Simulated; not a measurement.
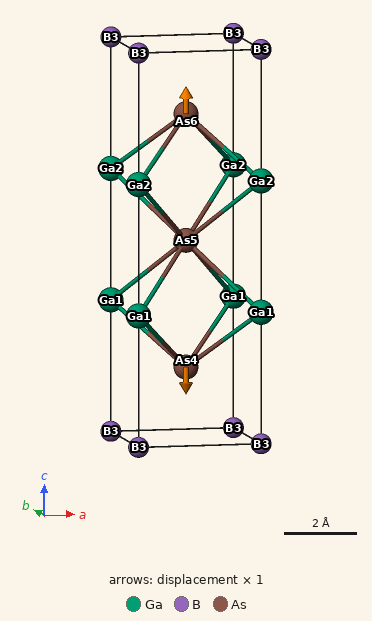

This is a relaxation of crystalline Ga$_{2}$BAs$_{3}$ (a generated structure, set up in P4/mmm) (coarse preliminary run). The starting structure is drawn; orange arrows show the displacements (the part carried along by the change of the cell is left out), at their true length.

A ball-and-stick model of the cell of the calculation, seen slightly off an axis.

Level of theory: DFT PBE, scalar-relativistic, plane waves, PAW. Set-up: plane-wave cutoff 420 eV; k-point mesh 6 × 6 × 2; occupations gaussian; smearing width 0.1 eV; no spin polarisation; cell and atoms relaxed; force threshold 0.04 eV/Å; at most 70 steps.

Atoms of which element are displaced furthest, and by how much?

Arsenic: up to 0.79 Å, against 0.07 Å for gallium.

What happened in the run?

The largest moves relative to the cell, 0.79 Å, are those of As4 and As6. As4 goes along −c. By element the largest moves are As 0.79 Å, Ga 0.07 Å. B stays in place. The drawn cell changes as follows: a = b 3.539 → 3.132 Å (−11.5 %), c 11.205 → 11.250 Å (+0.4 %); the volume changes by −21.4 %. Near-neighbour distances that change, for instance: As4–As6 4.005 → 2.444 Å, B3–As4 3.205 → 2.529 Å, As4–As4 3.539 → 3.132 Å, Ga1–As4 3.044 → 3.416 Å. New near contacts form: As4–As6 (4.01 → 2.44 Å). The space group stays P4/mmm (No. 123). Over 9 accepted moves (10 points after the start) the energy falls by 503 meV per atom. Largest force component: 0.31 eV/Å at the start, 0.013 eV/Å at the end. The pressure goes from −9.93 to −0.10 GPa. At 1 point the geometry stayed and the basis and grid were re-selected for the new cell (energy shift of 0.8 meV per atom at most each time).

Time and hardware: the PBE cell relaxation behind this (6 atoms in its input) needed 2 min of wall time on one thread of Intel Xeon at 2.7 GHz, with a peak memory of 0.47 GiB. The command was `dft run input.yaml --threads 1 --pin off --max-ram 2560MiB --backend cpu --events-out ev --progress --plain --runs-dir out`. The host was shared, so the time is rough. The program was a development build.
